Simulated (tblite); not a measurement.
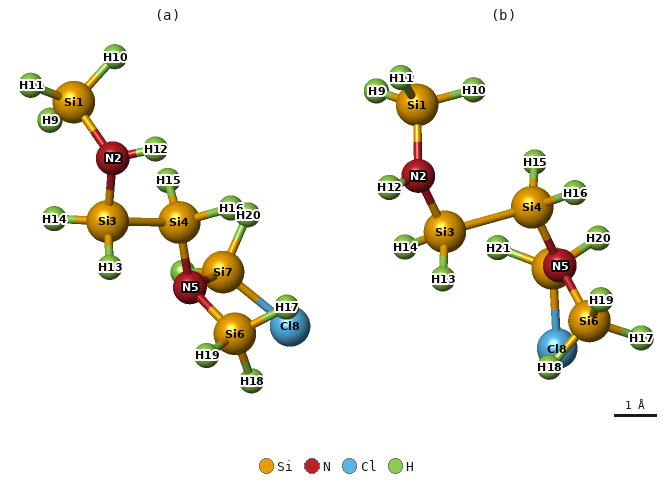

The structure of Si5N2H13Cl before (left) and after (right) a relaxation, at one scale.

The picture is a ball-and-stick view, seen from a free direction.

Computed with tblite 0.8.0, GFN2-xTB geometry optimisation, gas phase. 

**Describe what moved and what it gained.**

Over 282 geometry steps the energy falls by 31.7 kcal/mol. The atom that moves furthest after the best rigid fit is H12 (2.62 Å). By element the largest moves are H 2.62 Å, Cl 1.74 Å, N 0.98 Å, Si 0.58 Å. Near-neighbour distances that change, for instance: Si6–Cl8 3.142 → 3.345 Å, Si7–Cl8 2.095 → 2.004 Å, Si1–N2 1.813 → 1.733 Å, Si3–Si4 2.219 → 2.296 Å. Bond angles that change, for instance: Si1–N2–Si3 110.9° → 130.6°, Si6–N5–Si7 107.4° → 121.2°, Si4–N5–Si7 107.1° → 118.3°. Cost: 4.3 s on 1 thread of Arm Neoverse V1, with other jobs on the host.
